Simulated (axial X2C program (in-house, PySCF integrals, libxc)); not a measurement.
# Run report: TcNa⁻, relativistic diatomic calculation

TcNa⁻, single determinant with Ω = 5/2. Computed at this level: HF, two-component X2C with atomic mean-field Coulomb terms, Tc dyall-av3z, Na dyall-av3z (cores contracted) (axial X2C program (in-house, PySCF integrals, libxc)).

### The input
```
{"zs": [43, 11], "q": -1, "bas": ["dyall-av3z", "dyall-av3z"], "levels": ["PBE0", "HF", "TPSSh", "BHandHLYP"], "cc": false, "r0": 2.83, "npts": 10, "nst": 2, "ntry": 6, "opt": {"gaunt": 0}}
```

The line is the task of a batch: nuclear charges, charge, bases, the levels to run, a first guess of the distance and further settings. This report covers HF with spin-orbit coupling. The log is that of the reference distance 3.164 Å.

Hardware: 1 thread of Arm Neoverse N1, 98 GiB of memory available, shared host.

Launched within a batch (the task file carries these settings):
```bash
python <driver script> task.json out
```

### Log
```
two-component X2C + atomic mean field  HF
basis functions 212  fitting functions 1098  grid points 5088
iter        total energy     max residual
   1      -4446.335445975     4.30e-01
   2      -4446.361153921     8.67e-03
   3      -4446.363665706     2.53e-02
   4      -4446.364396955     1.16e-02
   5      -4446.364703862     1.67e-03
   6      -4446.364886861     7.58e-03
   7      -4446.364961620     4.21e-03
   8      -4446.364989605     4.53e-04
   9      -4446.365003078     1.68e-03
  10      -4446.365010585     1.35e-03
  11      -4446.365013922     3.24e-04
  12      -4446.365016187     4.76e-04
  13      -4446.365018759     9.37e-04
  14      -4446.365022285     9.54e-04
  15      -4446.365027553     5.09e-04
  16      -4446.365038124     4.23e-04
  17      -4446.365097005     3.30e-03
  18      -4446.365184260     5.49e-03
  19      -4446.365207098     6.63e-03
  20      -4446.365547808     4.19e-03
  21      -4446.366240211     2.93e-03
  22      -4446.367135703     1.15e-02
  23      -4446.368566795     2.30e-02
  24      -4446.372487308     2.75e-02
  25      -4446.376954797     2.07e-02
  26      -4446.379639128     3.25e-03
  27      -4446.380247195     2.41e-03
  28      -4446.380649073     1.97e-03
  29      -4446.380793988     1.08e-03
  30      -4446.380838203     5.83e-04
  31      -4446.380872845     4.22e-04
  32      -4446.380900511     5.65e-04
  33      -4446.380943947     6.16e-04
  34      -4446.381001276     9.75e-04
  35      -4446.381080908     1.59e-03
  36      -4446.381181164     2.08e-03
  37      -4446.381288874     2.08e-03
  38      -4446.381406224     1.42e-03
  39      -4446.381500274     6.48e-04
  40      -4446.381558744     4.35e-04
  41      -4446.381590244     2.95e-04
  42      -4446.381602599     2.99e-04
  43      -4446.381611122     1.52e-04
  44      -4446.381613954     9.21e-05
  45      -4446.381615039     6.36e-05
  46      -4446.381615301     4.50e-05
  47      -4446.381615406     2.65e-05
  48      -4446.381615428     1.71e-05
  49      -4446.381615435     9.97e-06
  50      -4446.381615438     5.35e-06
  51      -4446.381615438     2.60e-06
converged
one-electron -6301.04385789  Coulomb 1916.40085808  exact exchange -141.71606092  xc functional 0.00000000  nuclear repulsion 79.10898254  atomic mean-field constant 0.86846275
```

### The points of the curve

```
R (Å)   E (hartree)  dipole (D; origin at the first atom, positive when the second is positive)  highest filled (eV)  lowest empty (eV)
2.974  −4446.376973                                                                       −8.82                −0.75               1.53
3.069  −4446.379620                                                                       −8.93                −0.76               1.54
3.164  −4446.381615                                                                       −9.02                −0.78               1.54
3.275  −4446.383299                                                                       −9.14                −0.81               1.55
3.385  −4446.384445                                                                       −9.28                −0.83               1.56
```

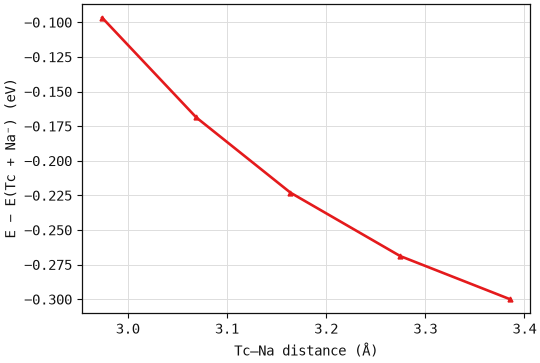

Fig. 1: Energy at 5 bond lengths, for one set of occupations held fixed; the line joins the points. The lowest point is at 3.39 Å, the end of the range, so no minimum is bracketed. The lowest point lies 0.30 eV below Tc + Na⁻.

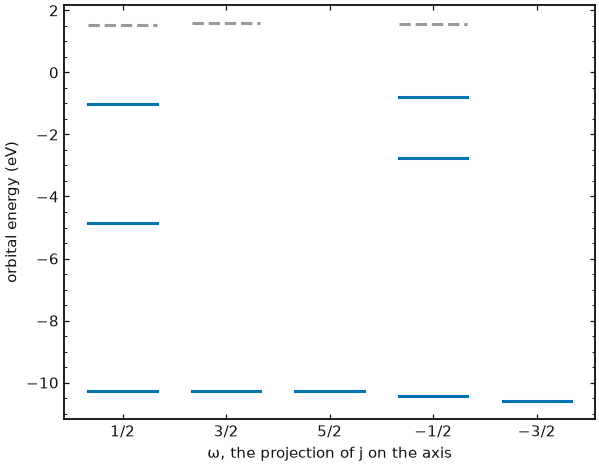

Fig. 2: Orbital energies near the frontier at 3.16 Å, filled (solid) and empty (dashed). The highest filled spinor (−1/2; 73 % Tc p, 14 % Na p) lies at −0.78 eV, the lowest empty one (1/2; 46 % Na s, 28 % Na p) at 1.54 eV.

### Key numbers

```
   quantity      value
    outcome  converged
  wall time       20 s
peak memory   0.46 GiB
```

### Notes

Hartree–Fock lacks correlation, so it usually binds too weakly. Limits: 5 of the 10 points asked for were kept.
